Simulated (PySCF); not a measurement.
**C4H4BFN (doublet): density, localisation and related maps**

```yaml
atoms:
  - { symbol: N, position_ang: [3.4735, 0.0744, -0.5122] }
  - { symbol: C, position_ang: [2.4343, 0.5281, -0.3299] }
  - { symbol: B, position_ang: [1.0285, 1.0874, -0.0833] }
  - { symbol: F, position_ang: [0.8670, 2.4113, 0.0212] }
  - { symbol: C, position_ang: [-0.1469, 0.1735, 0.0418] }
  - { symbol: C, position_ang: [-1.5823, -0.0030, 0.2515] }
  - { symbol: C, position_ang: [-0.6724, -1.1882, 0.0420] }
  - { symbol: H, position_ang: [-2.2573, 0.2922, -0.5419] }
  - { symbol: H, position_ang: [-1.9886, 0.1839, 1.2374] }
  - { symbol: H, position_ang: [-0.7130, -1.7282, -0.8954] }
  - { symbol: H, position_ang: [-0.4373, -1.8287, 0.8825] }
```

Geometry: GFN2-xTB.

Method: UKS B3LYP, pcH-1 on B C F H N, non-relativistic, mean-field spin-orbit, GIAO in PySCF 2.14.0, density-fitted response routines.

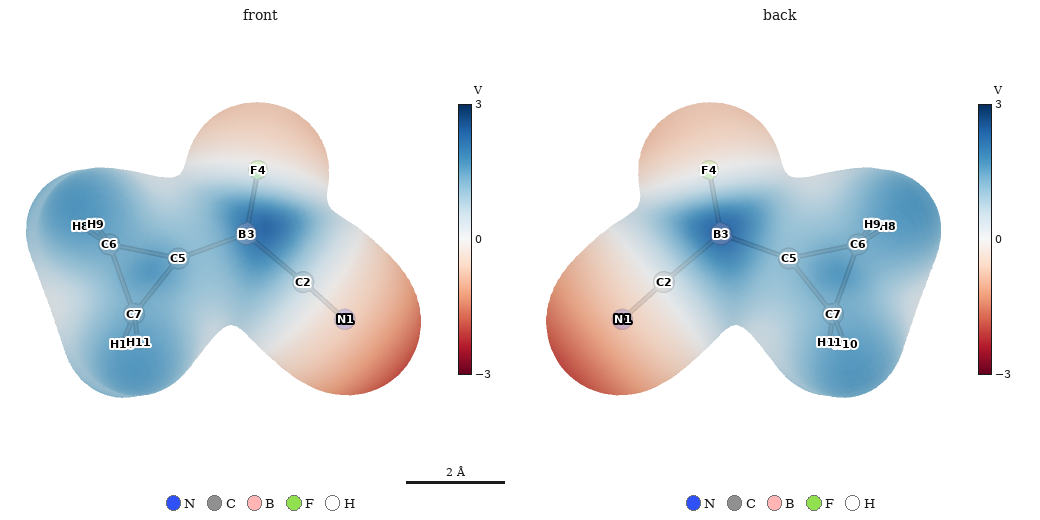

Figure 1. The electrostatic potential painted on the density surface at 0.004 e/bohr³, seen from the front and from behind; red is negative and blue positive.

Question: Which sites attract a positive test charge, and which a negative one?

Answer: A positive charge is drawn to the negative regions and a negative charge to the positive ones. The most negative region (about −1.9 V, or −44 kcal/mol for a unit charge) lies over N1, the most positive (about +2.3 V, or +53 kcal/mol for a unit charge) over B3. N1 is a likely acceptor of a hydrogen bond.

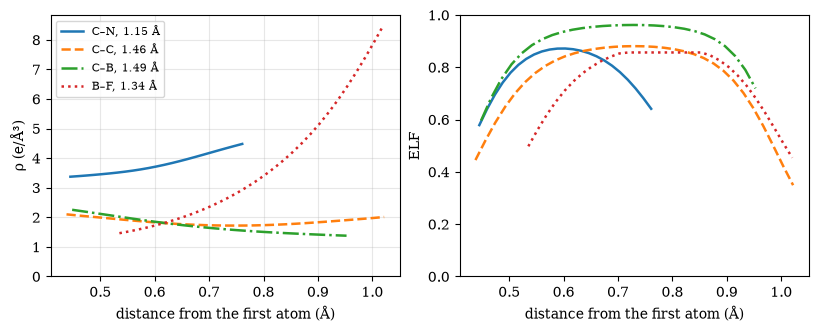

Figure 2. Total electron density and electron localisation function along straight lines between neighbouring atoms. The curves leave out the atomic cores.

Question: Compare the contacts.

Answer: C–N (1.15 Å): ρ at the midpoint is about 3.6 e/Å³; the ELF peaks at about 0.85 between the atoms (a multiple bond).
C–C (1.46 Å): ρ at the midpoint is about 1.7 e/Å³; the ELF peaks at about 0.90 between the atoms, as expected for a covalent bond.
C–B (1.49 Å): the density is about 1.6 e/Å³ at the midpoint; the ELF peaks at about 0.95 between the atoms (a covalent bond).
B–F (1.34 Å): ρ is about 2.1 e/Å³ halfway; the ELF peaks at about 0.85 between the atoms (a polar covalent bond).

Timing: the PySCF run behind this (11 atoms in its input) took 17 s of wall time on one thread of AMD EPYC 9B45, with a peak memory of 0.75 GiB. The host was shared with other jobs, which can slow a run.
